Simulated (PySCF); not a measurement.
## Electronic structure of C3H9Si (SMILES C[Si](C)C) (doublet) in real space

```
atom    x (Å)    y (Å)    z (Å)
   C  -1.4185   1.0723  -0.1187
  Si   0.0684  -0.0070  -0.5529
   C   1.6411   0.7007   0.2154
   C  -0.2119  -1.7797   0.0333
   H  -1.2737   2.1082  -0.4619
   H  -1.5696   1.0961   0.9751
   H  -2.3417   0.6880  -0.5788
   H   1.8267   1.7304  -0.1267
   H   2.5212   0.0929  -0.0449
   H   1.5565   0.7194   1.3165
   H   0.6317  -2.4315  -0.2410
   H  -1.1269  -2.2053  -0.4066
   H  -0.3191  -1.8089   1.1322
```

Geometry: PBE0-D3(BJ)/def2-SVP.

All numbers below come from DFT single point, gas phase, functional PBE0 in PySCF.

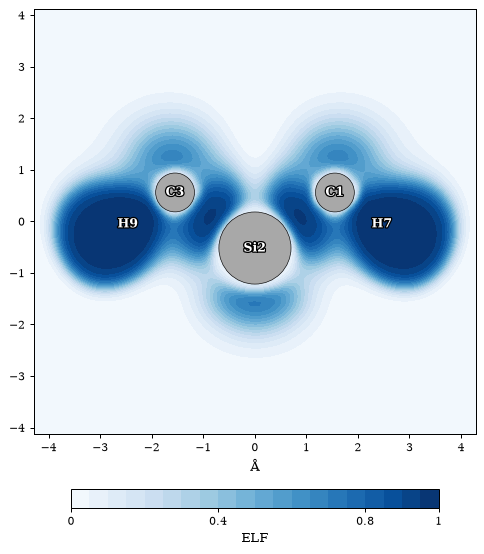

Figure 1. Electron localisation function on the plane of atoms Si2, C1 and H7. Grey discs cover the atomic cores.

Question: Interpret the plot.

Answer: Atoms in the plane: C, Si and H.
C–Si (1.89 Å): the ELF peaks at about 0.95 between the atoms; a shared electron pair.
C–H (1.10 Å): the ELF climbs to about 1 towards the hydrogen, as it does in any bond to H; a covalent bond by its length.

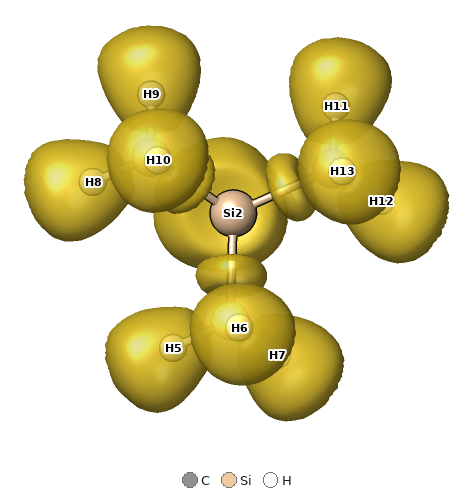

Figure 2. Isosurface of the ELF at 0.8 (yellow), seen across its widest extent. Core shells and regions of very low density are left out.

Question: Describe the localisation domains.

Answer: The ELF exceeds this value in three regions between bonded C–Si atoms (shared pairs), nine regions around hydrogen nuclei and one lobe on Si, pointing away from the bonds (non-bonding electrons).

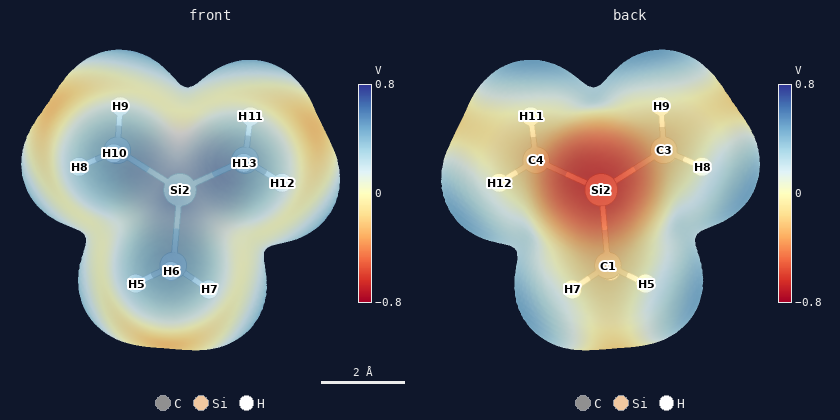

Figure 3. The electrostatic potential painted on the density surface at 0.001 e/bohr³, seen from the front and from behind; the colour scale runs from red (negative) to blue (positive).

Question: Where is the surface potential most negative and most positive?

Answer: The most negative region (about −0.6 V) lies over C3, the most positive (about +0.5 V) over the H and Si atoms.

Cost: the PySCF run behind this (13 atoms in its input) took 15 s of wall time on one thread of Arm Neoverse V1, with a peak memory of 0.67 GiB. The host was shared, so the time is rough.
